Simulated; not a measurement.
Nudged elastic band of CH$_{5}$GeNS$_{2}$

System: CH$_{5}$GeNS$_{2}$, SMILES NC1[S][GeH2][S]1.
Method: RKS PBE/def2-SVP.

It belongs to a series of runs on one base structure; here: band between the two ends. Figures and captions count atoms from 1; the log counts them from 0 in places.

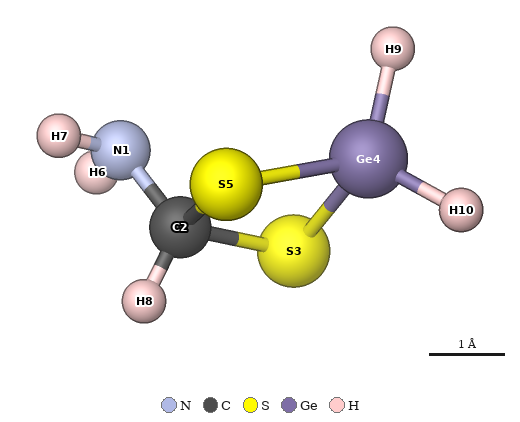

Fig. 1: The starting structure (ball-and-stick view, seen at a tilt; atoms are numbered from 1 in the order of the input). Sticks mark near contacts. Bond lengths as drawn: C–H 1.12 Å, C–N 1.44 Å, C–S 1.88 Å, Ge–H 1.55 to 1.56 Å, Ge–S 2.25 Å and H–N 1.03 Å.

Input file:
```yaml
crystal:
  periodic: [false, false, false]
  atoms:
    - { symbol: "N", position_ang: [-0.84325, 1.468843, 0.218789] }
    - { symbol: C, position_ang: [-0.870377, 0.034099, 0.297803] }
    - { symbol: S, position_ang: [-0.494965, -0.69849, -1.392277] }
    - { symbol: Ge, position_ang: [1.532692, -1.022909, -0.469916] }
    - { symbol: S, position_ang: [0.478843, -0.560649, 1.464546] }
    - { symbol: H, position_ang: [-1.562543, 1.804971, -0.43677] }
    - { symbol: H, position_ang: [-1.031741, 1.882236, 1.142869] }
    - { symbol: H, position_ang: [-1.819534, -0.438963, 0.644644] }
    - { symbol: H, position_ang: [2.654646, -0.031485, -0.897598] }
    - { symbol: H, position_ang: [2.03943, -2.488853, -0.56909] }
basis:
  gaussian: { orbitals: def2-SVP }
hamiltonian:
  xc: pbe
neb:
  order_check: false
  images: 7
  f_tol: 0.03
  max_iterations: 60
  final_atoms:
    - { symbol: "N", position_ang: [-1.430354, 1.36705895, 0.21514608] }
    - { symbol: C, position_ang: [-0.85707467, 0.08559166, 0.2735065] }
    - { symbol: S, position_ang: [-0.39445959, -0.49087314, -1.44018923] }
    - { symbol: Ge, position_ang: [1.58265503, -1.05757631, -0.51480937] }
    - { symbol: S, position_ang: [0.76704289, -0.11877065, 1.33979605] }
    - { symbol: H, position_ang: [-0.7769782, 2.0845722, -0.11942677] }
    - { symbol: H, position_ang: [-1.86958726, 1.65990902, 1.09521856] }
    - { symbol: H, position_ang: [-1.57741902, -0.62591043, 0.72303934] }
    - { symbol: H, position_ang: [2.82233223, -0.36381807, -1.14982365] }
    - { symbol: H, position_ang: [1.81704359, -2.59138323, -0.41945752] }
  initial_path:
    images:
      - { positions_ang: [[-0.84325, 1.468843, 0.218789], [-0.870377, 0.034099, 0.297803], [-0.494965, -0.69849, -1.392277], [1.532692, -1.022909, -0.469916], [0.478843, -0.560649, 1.464546], [-1.562543, 1.804971, -0.43677], [-1.031741, 1.882236, 1.142869], [-1.819534, -0.438963, 0.644644], [2.654646, -0.031485, -0.897598], [2.03943, -2.488853, -0.56909]] }
      - { positions_ang: [[-0.91670729, 1.44709064, 0.24864333], [-0.86787023, 0.02609269, 0.29620279], [-0.47550901, -0.645585, -1.40328996], [1.54775291, -1.01808059, -0.47347651], [0.50867189, -0.50402791, 1.4392959], [-1.55140713, 1.7980255, -0.48250367], [-1.00852433, 1.86796078, 1.17661047], [-1.78599421, -0.47566594, 0.63920465], [2.66124089, -0.04338006, -0.89697099], [1.97154752, -2.50363012, -0.540716]] }
      - { positions_ang: [[-0.99016458, 1.42533828, 0.27849766], [-0.86536347, 0.01808639, 0.29460258], [-0.45605301, -0.59267999, -1.41430291], [1.56281381, -1.01325217, -0.47703703], [0.53850078, -0.44740681, 1.4140458], [-1.54027127, 1.79107999, -0.52823735], [-0.98530765, 1.85368557, 1.21035193], [-1.75245442, -0.51236889, 0.6337653], [2.66783578, -0.05527512, -0.89634398], [1.90366504, -2.51840725, -0.512342]] }
      - { positions_ang: [[-1.06362187, 1.40358592, 0.308352], [-0.8628567, 0.01008008, 0.29300236], [-0.43659702, -0.53977499, -1.42531587], [1.57787472, -1.00842376, -0.48059754], [0.56832966, -0.39078572, 1.38879569], [-1.5291354, 1.78413449, -0.57397102], [-0.96209098, 1.83941035, 1.2440934], [-1.71891463, -0.54907183, 0.62832596], [2.67443067, -0.06717018, -0.89571697], [1.83578256, -2.53318437, -0.48396801]] }
      - { positions_ang: [[-1.13707916, 1.38183356, 0.33820633], [-0.86034994, 0.00207378, 0.29140215], [-0.41714102, -0.48686998, -1.43632883], [1.59293563, -1.00359535, -0.48415806], [0.59815855, -0.33416462, 1.36354559], [-1.51799954, 1.77718899, -0.61970469], [-0.93887431, 1.82513513, 1.27783487], [-1.68537484, -0.58577477, 0.62288661], [2.68102556, -0.07906524, -0.89508996], [1.76790008, -2.5479615, -0.45559401]] }
      - { positions_ang: [[-1.21039787, 1.37813991, 0.30744127], [-0.85953112, 0.02295325, 0.28692824], [-0.41147066, -0.48787077, -1.43729393], [1.59036548, -1.01709059, -0.49182088], [0.64037964, -0.28031613, 1.35760821], [-1.3327442, 1.85403479, -0.49463521], [-1.17155254, 1.7838286, 1.23218079], [-1.65838589, -0.59580869, 0.64792479], [2.71635222, -0.15025345, -0.95877339], [1.78018596, -2.55881693, -0.44655989]] }
      - { positions_ang: [[-1.28371658, 1.37444626, 0.27667621], [-0.85871231, 0.04383272, 0.28245433], [-0.40580031, -0.48887156, -1.43825903], [1.58779533, -1.03058583, -0.49948371], [0.68260072, -0.22646764, 1.35167082], [-1.14748887, 1.9308806, -0.36956573], [-1.40423078, 1.74252208, 1.18652672], [-1.63139693, -0.6058426, 0.67296298], [2.75167889, -0.22144166, -1.02245681], [1.79247183, -2.56967236, -0.43752576]] }
      - { positions_ang: [[-1.35703529, 1.3707526, 0.24591114], [-0.85789349, 0.06471219, 0.27798041], [-0.40012995, -0.48987235, -1.43922413], [1.58522518, -1.04408107, -0.50714654], [0.72482181, -0.17261915, 1.34573344], [-0.96223353, 2.0077264, -0.24449625], [-1.63690902, 1.70121555, 1.14087264], [-1.60440797, -0.61587652, 0.69800116], [2.78700556, -0.29262986, -1.08614023], [1.80475771, -2.5805278, -0.42849164]] }
      - { positions_ang: [[-1.430354, 1.36705895, 0.21514608], [-0.85707467, 0.08559166, 0.2735065], [-0.39445959, -0.49087314, -1.44018923], [1.58265503, -1.05757631, -0.51480937], [0.76704289, -0.11877065, 1.33979605], [-0.7769782, 2.0845722, -0.11942677], [-1.86958726, 1.65990902, 1.09521856], [-1.57741902, -0.62591043, 0.72303934], [2.82233223, -0.36381807, -1.14982365], [1.81704359, -2.59138323, -0.41945752]] }
```

Run on 2 threads of AMD EPYC (Zen 5), 16 GiB of memory available, shared host.

Launched with:
```bash
dft run input.yaml --threads 2 --pin off --max-ram 3072MiB --backend cpu --events-out ev --progress --plain --runs-dir out
```

Log:
```
Engine: dft, x86_64-unknown-linux-gnu
Functional definition: PBE
  parameter kappa = 0.804
  parameter beta = 0.06672455060314922
  exchange = pbe_x(kappa = kappa, mu = beta*pi^2/3)
  correlation = pbe_c(beta = beta)
1381 factors; their error is unknown
mean field evaluation 1: about -80753.8693 eV, gradient 5.9e1 eV
mean field evaluation 2: about -80681.4423 eV, gradient 1.4e2 eV
mean field evaluation 4: about -80760.7427 eV, gradient 1.2e1 eV
mean field evaluation 8: about -80761.0744 eV, gradient 2.7e-1 eV
mean field evaluation 16: about -80760.9760 eV, gradient 2.4e-3 eV
mean field -80760.97600669 eV, -2967.9111264902 hartree, gradient 4.5e-5 eV, S^2 0.000000; 0 other end points of the search recorded, 0 dependent functions left out
the calculation of the forces begins
reference -80760.97604341 eV, -2967.9111278396 hartree; 41, 41 occupied and 80, 80 virtual orbitals, 1381 factors
1381 factors; their error is unknown
mean field evaluation 32: about -80761.2673 eV, gradient 4.5e-2 eV
mean field -80761.26726875 eV, -2967.9218301736 hartree, gradient 7.3e-5 eV, S^2 0.000000; 0 other end points of the search recorded, 0 dependent functions left out
[... from here on the field's lines of each further geometry are left out, up to the last ...]
NEB iter   1: max|band force component| = 8.621e0 eV/Å  barrier→ = 0.8379 eV  barrier← = 1.1292 eV  Δτ_max = 0.2000 Å  (268 SCF iters)
NEB iter   2: max|band force component| = 1.298e0 eV/Å  barrier→ = 0.1758 eV  barrier← = 0.4671 eV  Δτ_max = 0.1880 Å  (209 SCF iters)
NEB iter   3: max|band force component| = 1.665e0 eV/Å  barrier→ = 0.1113 eV  barrier← = 0.4025 eV  Δτ_max = 0.0965 Å  (203 SCF iters)
NEB iter   4: max|band force component| = 5.793e-1 eV/Å  barrier→ = 0.0834 eV  barrier← = 0.3747 eV  Δτ_max = 0.1899 Å  (203 SCF iters)
NEB iter   5: max|band force component| = 9.270e-1 eV/Å  barrier→ = 0.0609 eV  barrier← = 0.3522 eV  Δτ_max = 0.0967 Å  (221 SCF iters)
NEB iter   6: max|band force component| = 5.048e-1 eV/Å  barrier→ = 0.0109 eV  barrier← = 0.3021 eV  Δτ_max = 0.0958 Å  (207 SCF iters)
NEB iter   7: max|band force component| = 3.221e-1 eV/Å  barrier→ = 0.0096 eV  barrier← = 0.3008 eV  CI = image 2  Δτ_max = 0.0953 Å  (210 SCF iters)
NEB iter   8: max|band force component| = 2.942e-1 eV/Å  barrier→ = 0.0092 eV  barrier← = 0.3004 eV  CI = image 2  Δτ_max = 0.0306 Å  (210 SCF iters)
NEB iter   9: max|band force component| = 1.861e-1 eV/Å  barrier→ = 0.0084 eV  barrier← = 0.2997 eV  CI = image 2  Δτ_max = 0.0522 Å  (217 SCF iters)
NEB iter  10: max|band force component| = 1.713e-1 eV/Å  barrier→ = 0.0071 eV  barrier← = 0.2984 eV  CI = image 2  Δτ_max = 0.0408 Å  (210 SCF iters)
NEB iter  11: max|band force component| = 4.743e-2 eV/Å  barrier→ = 0.0064 eV  barrier← = 0.2977 eV  CI = image 2  Δτ_max = 0.0416 Å  (206 SCF iters)
NEB iter  12: max|band force component| = 6.687e-2 eV/Å  barrier→ = 0.0062 eV  barrier← = 0.2975 eV  CI = image 2  Δτ_max = 0.0208 Å  (211 SCF iters)
NEB iter  13: max|band force component| = 3.098e-2 eV/Å  barrier→ = 0.0062 eV  barrier← = 0.2974 eV  CI = image 2  Δτ_max = 0.0161 Å  (217 SCF iters)
NEB iter  14: max|band force component| = 3.599e-2 eV/Å  barrier→ = 0.0061 eV  barrier← = 0.2974 eV  CI = image 2  Δτ_max = 0.0043 Å  (198 SCF iters)
the calculation of the forces begins
reference -80761.26067865 eV, -2967.9215879917 hartree; 41, 41 occupied and 80, 80 virtual orbitals, 1381 factors
1381 factors; their error is unknown
mean field -80760.96987843 eV, -2967.9109012808 hartree, gradient 1.4e-5 eV, S^2 0.000000; 1 other end points of the search recorded, 0 dependent functions left out
the calculation of the forces begins
reference -80760.96991497 eV, -2967.9109026236 hartree; 41, 41 occupied and 80, 80 virtual orbitals, 1381 factors
NEB iter  15: max|band force component| = 1.681e-2 eV/Å  barrier→ = 0.0061 eV  barrier← = 0.2974 eV  CI = image 2  Δτ_max = 0.0000 Å  (381 SCF iters)
```

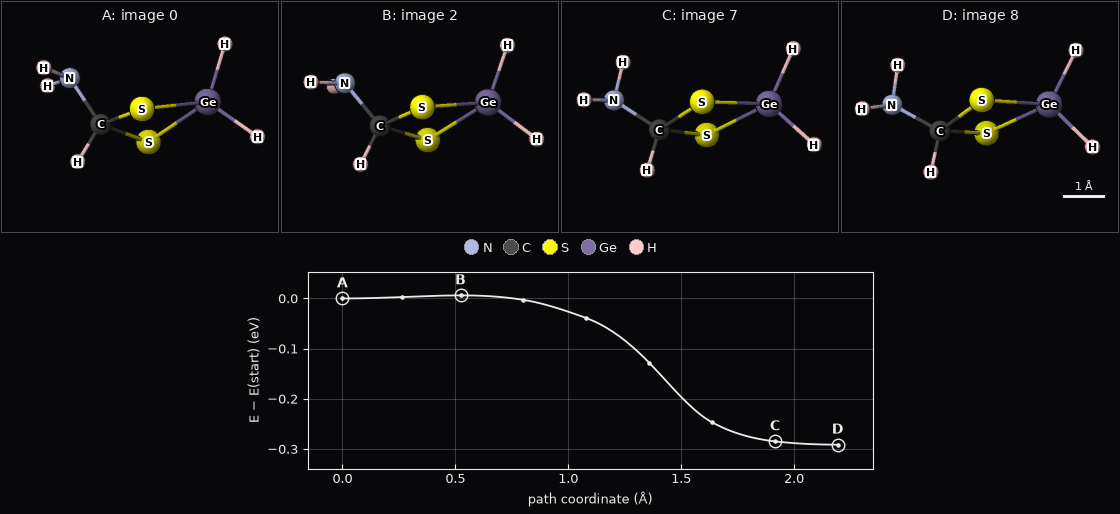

Fig. 2: Images of the last band (counted from 0; ball-and-stick, seen at a tilt) above the energy along the path; the line is a cubic interpolation that uses the forces. The highest image is number 2, 0.006 eV above the start and 0.297 eV above the end (the climbing image); the end lies 0.291 eV below the start. The path is 2.19 Å long. The band converged in 15 iterations.

```
Total energy: -80760.96991497 eV, -2967.9109026236 hartree
Atom 0 at    -0.912513     1.492858     0.305457 Å, force    -0.002814    -0.001508    -0.000599 eV/Å
Atom 1 at    -0.834256     0.064601     0.348958 Å, force     0.001623     0.000989     0.000410 eV/Å
Atom 2 at    -0.473637    -0.591375    -1.360852 Å, force     0.000211    -0.000356    -0.001136 eV/Å
Atom 3 at     1.555147    -1.045395    -0.484371 Å, force    -0.000070     0.000849     0.000270 eV/Å
Atom 4 at     0.592211    -0.525736     1.469014 Å, force    -0.000456     0.000420     0.000851 eV/Å
Atom 5 at    -1.385416     1.812266    -0.547958 Å, force     0.000819     0.000258     0.000310 eV/Å
Atom 6 at    -1.400831     1.872453     1.126653 Å, force     0.001534     0.000285     0.000337 eV/Å
Atom 7 at    -1.732812    -0.469365     0.734964 Å, force    -0.000177    -0.000678    -0.000176 eV/Å
Atom 8 at     2.713253    -0.123112    -0.966115 Å, force    -0.000005     0.000023    -0.000257 eV/Å
Atom 9 at     1.962053    -2.538394    -0.622751 Å, force    -0.000664    -0.000281    -0.000011 eV/Å
Dipole moment:    -0.180511     0.110005    -0.043872 e Å
this run last wrote the band of iteration 15 to [file]
```

The last band as extended XYZ (Å, eV, eV/Å):
```
10
Properties=species:S:1:pos:R:3:forces:R:3 image=0 energy=-80760.97601
N    -0.8433    1.4688    0.2188   -0.0111  -0.0115   0.0058
C    -0.8704    0.0341    0.2978   -0.0028   0.0110   0.0028
S    -0.4950   -0.6985   -1.3923    0.0084  -0.0006   0.0048
Ge    1.5327   -1.0229   -0.4699    0.0128  -0.0052   0.0057
S     0.4788   -0.5606    1.4645   -0.0009   0.0000  -0.0076
H    -1.5625    1.8050   -0.4368    0.0032   0.0003  -0.0011
H    -1.0317    1.8822    1.1429    0.0051  -0.0018  -0.0042
H    -1.8195   -0.4390    0.6446    0.0043   0.0028  -0.0030
H     2.6546   -0.0315   -0.8976   -0.0122  -0.0046  -0.0004
H     2.0394   -2.4889   -0.5691   -0.0069   0.0096  -0.0029
10
Properties=species:S:1:pos:R:3:forces:R:3 image=1 energy=-80760.97322
N    -0.8739    1.4845    0.2612    0.0021  -0.0020  -0.0027
C    -0.8494    0.0508    0.3221   -0.0004   0.0000  -0.0018
S    -0.4788   -0.6370   -1.3796    0.0000  -0.0033  -0.0011
Ge    1.5464   -1.0344   -0.4760   -0.0009   0.0009   0.0004
S     0.5349   -0.5411    1.4669   -0.0034  -0.0006  -0.0002
H    -1.4914    1.8007   -0.4982   -0.0075  -0.0004   0.0033
H    -1.2177    1.8820    1.1464    0.0126   0.0012   0.0013
H    -1.7744   -0.4555    0.6851   -0.0027   0.0004  -0.0030
H     2.6930   -0.0840   -0.9288   -0.0014   0.0028   0.0019
H     1.9944   -2.5172   -0.5961    0.0019   0.0011   0.0019
10
Properties=species:S:1:pos:R:3:forces:R:3 image=2 energy=-80760.96988
N    -0.9125    1.4929    0.3055   -0.0028  -0.0015  -0.0006
C    -0.8343    0.0646    0.3490    0.0016   0.0010   0.0004
S    -0.4736   -0.5914   -1.3609    0.0002  -0.0004  -0.0011
Ge    1.5551   -1.0454   -0.4844   -0.0001   0.0008   0.0003
S     0.5922   -0.5257    1.4690   -0.0005   0.0004   0.0009
H    -1.3854    1.8123   -0.5480    0.0008   0.0003   0.0003
H    -1.4008    1.8725    1.1267    0.0015   0.0003   0.0003
H    -1.7328   -0.4694    0.7350   -0.0002  -0.0007  -0.0002
H     2.7133   -0.1231   -0.9661    0.0000   0.0000  -0.0003
H     1.9621   -2.5384   -0.6228   -0.0007  -0.0003   0.0000
10
Properties=species:S:1:pos:R:3:forces:R:3 image=3 energy=-80760.97884
N    -0.9689    1.4884    0.3485   -0.0305   0.0053   0.0111
C    -0.8281    0.0742    0.3730    0.0057   0.0001   0.0012
S    -0.4755   -0.5620   -1.3420    0.0013   0.0102   0.0040
Ge    1.5604   -1.0559   -0.4933    0.0010  -0.0025   0.0017
S     0.6484   -0.5119    1.4693    0.0151   0.0050  -0.0021
H    -1.2356    1.8497   -0.5713    0.0460   0.0056  -0.0046
H    -1.5818    1.8534    1.0843   -0.0399  -0.0079  -0.0113
H    -1.6965   -0.4842    0.7869    0.0058  -0.0037   0.0152
H     2.7182   -0.1492   -1.0051    0.0031  -0.0069  -0.0098
H     1.9426   -2.5537   -0.6473   -0.0076  -0.0051  -0.0055
10
Properties=species:S:1:pos:R:3:forces:R:3 image=4 energy=-80761.01503
N    -1.0664    1.4598    0.3623   -0.0664  -0.0268   0.0204
C    -0.8354    0.0772    0.3833   -0.0124   0.0028   0.0050
S    -0.4784   -0.5500   -1.3323    0.0042   0.0107   0.0111
Ge    1.5634   -1.0649   -0.4995    0.0053  -0.0096  -0.0075
S     0.7060   -0.4778    1.4656    0.0376   0.0243  -0.0087
H    -1.0645    1.9135   -0.5503    0.1197   0.0469   0.0096
H    -1.7225    1.8397    1.0440   -0.1011  -0.0045  -0.0304
H    -1.6645   -0.5078    0.8334    0.0232  -0.0156   0.0288
H     2.7187   -0.1741   -1.0463    0.0022  -0.0171  -0.0239
H     1.9269   -2.5667   -0.6572   -0.0124  -0.0111  -0.0043
10
Properties=species:S:1:pos:R:3:forces:R:3 image=5 energy=-80761.10395
N    -1.2358    1.3987    0.2927   -0.2965  -0.1228  -0.1120
C    -0.8651    0.0650    0.3633   -0.0643  -0.0098  -0.0367
S    -0.4729   -0.5562   -1.3431    0.0034  -0.0143  -0.0046
Ge    1.5660   -1.0608   -0.4957    0.0011  -0.0037   0.0042
S     0.7298   -0.4217    1.4592    0.0567   0.1063  -0.0234
H    -0.9086    1.9727   -0.4804    0.2765   0.1090   0.1207
H    -1.7251    1.8460    1.0650    0.0058   0.0300   0.0377
H    -1.6534   -0.5477    0.8425    0.0282  -0.0669   0.0310
H     2.7235   -0.1817   -1.0572    0.0019  -0.0218  -0.0404
H     1.9249   -2.5654   -0.6433   -0.0127  -0.0060   0.0234
10
Properties=species:S:1:pos:R:3:forces:R:3 image=6 energy=-80761.22268
N    -1.3566    1.3687    0.2236   -0.1149  -0.0281  -0.0673
C    -0.8905    0.0545    0.3322   -0.0260  -0.0040  -0.0251
S    -0.4678   -0.5722   -1.3670   -0.0015  -0.0197  -0.0168
Ge    1.5643   -1.0472   -0.4997   -0.0083   0.0035  -0.0091
S     0.7178   -0.3168    1.4266   -0.0018   0.1108  -0.0391
H    -0.7785    1.9919   -0.3470    0.1283   0.0201   0.1330
H    -1.7033    1.8071    1.0819    0.0317  -0.0351   0.0221
H    -1.6555   -0.5845    0.8145    0.0012  -0.0333  -0.0144
H     2.7335   -0.1950   -1.0762    0.0030  -0.0181  -0.0372
H     1.9198   -2.5578   -0.5858   -0.0117   0.0038   0.0539
10
Properties=species:S:1:pos:R:3:forces:R:3 image=7 energy=-80761.26064
N    -1.3972    1.3676    0.2056   -0.0069  -0.0008  -0.0040
C    -0.8854    0.0622    0.2966    0.0006   0.0032  -0.0056
S    -0.4428   -0.5565   -1.4057    0.0033   0.0024  -0.0067
Ge    1.5692   -1.0458   -0.5102   -0.0002  -0.0021  -0.0021
S     0.7246   -0.2059    1.3771    0.0037   0.0239  -0.0113
H    -0.7289    2.0309   -0.2031    0.0096   0.0082   0.0290
H    -1.7719    1.7292    1.0900   -0.0120  -0.0153   0.0031
H    -1.6362   -0.6069    0.7610    0.0044  -0.0046  -0.0077
H     2.7642   -0.2597   -1.1243    0.0043  -0.0132  -0.0140
H     1.8876   -2.5664   -0.4839   -0.0067  -0.0016   0.0194
10
Properties=species:S:1:pos:R:3:forces:R:3 image=8 energy=-80761.26727
N    -1.4304    1.3671    0.2151   -0.0014  -0.0139   0.0080
C    -0.8571    0.0856    0.2735   -0.0027   0.0104   0.0113
S    -0.3945   -0.4909   -1.4402    0.0016  -0.0020  -0.0059
Ge    1.5827   -1.0576   -0.5148    0.0058  -0.0035  -0.0045
S     0.7670   -0.1188    1.3398   -0.0120   0.0014  -0.0012
H    -0.7770    2.0846   -0.1194    0.0033   0.0009  -0.0007
H    -1.8696    1.6599    1.0952    0.0005  -0.0003  -0.0058
H    -1.5774   -0.6259    0.7230    0.0092   0.0055  -0.0014
H     2.8223   -0.3638   -1.1498   -0.0027  -0.0018   0.0008
H     1.8170   -2.5914   -0.4195   -0.0017   0.0033  -0.0005
```

Summary:

| quantity | value |
| --- | --- |
| outcome | converged |
| highest image above the start | 0.006 eV |
| highest image above the end | 0.297 eV |
| wall time | 94 s (CPU time 3 min) |
| peak memory | 0.2 GiB |

Remarks:

Whether the highest image is a saddle point, and of what order, was not checked.
